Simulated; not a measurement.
# Sr2Re: a trial structure relaxed

Where does Sr2Re go from the start given, AlB2 type (P6/mmm, No. 191)?

Program: an electronic-structure code. Level of theory: DFT PBE, scalar-relativistic, plane waves, PAW. These are calculated values, not measurements.

### Step 1. The structure to begin with

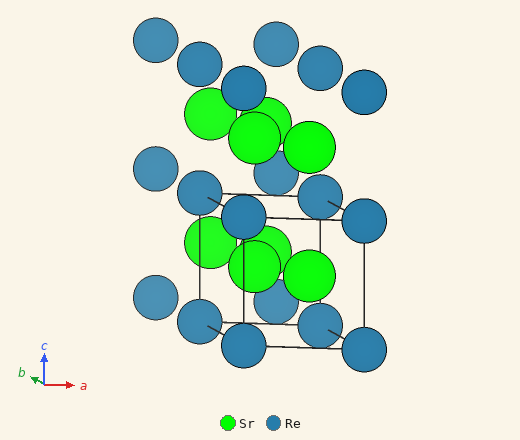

Start, viewed slightly off an axis; strontium green, rhenium blue. 1×2×2 cells are drawn. Atoms on the faces are drawn again on the opposite ones.

Coordinates:

```
CELL_PARAMETERS angstrom
4.30437 0.00000 0.00000
-2.15219 3.72770 0.00000
0.00000 0.00000 4.64758
ATOMIC_POSITIONS crystal
Sr 0.33333 0.66667 0.50000
Sr 0.66667 0.33333 0.50000
Re 0.00000 0.00000 0.00000
```

### Step 2. Probe: one point at the start

The input, input.yaml:

```yaml
crystal:
  lattice:
    - [4.3043739621, 0.0, 0.0]
    - [-2.1521869811, 3.7276971986, 0.0]
    - [0.0, 0.0, 4.6475798594]
  atoms:
    - { symbol: Sr, position: [0.3333333333, 0.6666666667, 0.5] }
    - { symbol: Sr, position: [0.6666666667, 0.3333333333, 0.5] }
    - { symbol: Re, position: [0.0, 0.0, 0.0] }
basis:
  ecutwfc: 420
kpoints:
  mp_grid: { grid: [6, 6, 4] }
hamiltonian:
  xc: pbe
scf:
  occupations: { method: gaussian, width: 0.1 }
  lower_state_search: "off"
output:
  forces: true
  stress: true
  eigenvalues: true
```

Command:

```bash
$ dft run input.yaml --threads 1 --pin off --max-ram 2560MiB --backend cpu --events-out ev --progress --plain --runs-dir out
```

Standard output, shortened:

```text
Warning: RAYON_NUM_THREADS=1 ignored (pool sized by the plan → 1); use --threads N
[...]
Pseudopotentials: kind: paw
Pseudopotential: Sr, paw, valence charge 10, recommended cutoff 420 eV (normal), Sr.paw
Pseudopotential: Re, paw, valence charge 15, recommended cutoff 420 eV (normal), Re.paw
Functional definition: PBE
[...]
Crystal: 3 atoms, lattice volume = 74.572 Å³
Basis set: ecut = 420 eV, 1473 PW (Γ), exchange–correlation on 60×60×64 points (8 copies of the dense FFT grid, shifted against one another)
Bands: 22, of which v1, the nominal top of the filled ones, is band 18 counted from 1 (17 counted from 0)
Symmetry: 24 space group operations
Space group: P6/mmm (ITA 191), of the structure as read, at distance tolerance 4.2e-5 Å
[...]
SCF iter   8: F=-17948.281598 eV  HF=-17948.281598 eV  |F-HF|=3.56e-9  |Δ(HF+E_count)|=   3.08e-8  Δρ=3.43e-6  dr2=1.35e-8  ethr=2.86e-10  ⟨swp⟩=7.2  Hψ=2205  notcnv=0
[...]
SCF converged after 8 iterations
Free energy (F): -17948.281598 eV
[...]
E sigma→0 (E₀):  -17948.269862 eV
Entropy (-TS):   -0.023471 eV (-7.824 meV/atom)
Fermi energy:    11.984213 eV
[...]
--- Forces (eV/Å), atoms counted from 1 ---
  atom   1  Sr    -0.00000000     0.00000000     0.00000000
  atom   2  Sr     0.00000000    -0.00000000    -0.00000000
  atom   3  Re     0.00000000    -0.00000000     0.00000000
[...]
--- Stress (GPa, compression-positive) ---
       24.774207      -0.000000       0.000000
       -0.000000      24.774207      -0.000000
        0.000000      -0.000000     -15.671995
  P = ⅓ Tr σ = 11.2921 GPa (112.921 kbar)
--- Band table (eV; the first three rows and the last of 21) ---
[... band rows left out ...]
[...]
```

Wall time 2.6 s (1 thread of Intel Xeon Platinum 8259CL at 2.50GHz (Skylake/Cascade Lake), shared host); peak memory 0.39 GiB.

From the probe: pressure 11.3 GPa, largest force 0.00 eV/Å, gap on this mesh none (metal). Stress or forces are large, so a loose relaxation on a coarse mesh comes first.

(Part 1 of 3 ends here.)
